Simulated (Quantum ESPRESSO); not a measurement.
# Band gap under strain: honeycomb AlP monolayer

Runs of a honeycomb AlP monolayer, by PBEsol in Quantum ESPRESSO; each point is a run of its own.

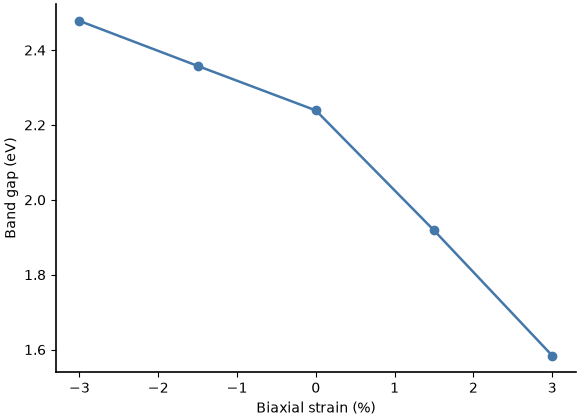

The gap is 2.24 eV in the starting cell, from which the strain counts, 2.48 eV at −3 % and 1.58 eV at +3 %. The gaps are taken between the mesh's k-points, so a finer mesh can make them a little smaller.

| Biaxial strain (%) | Band gap (eV) |
| --- | --- |
| −3 | 2.48 |
| −1.5 | 2.36 |
| 0 | 2.24 |
| 1.5 | 1.92 |
| 3 | 1.58 |

Unless a measurement is named, the values are calculated.

Cost of the run (Quantum ESPRESSO, whole script of 5 runs, PBEsol, AlP, k-mesh 12×12×1, cutoff 40 Ry): 1.8 min of wall time on 2 MPI ranks of Arm Neoverse V1, shared host.

[This study's Quantum ESPRESSO runs used version 7.5.]
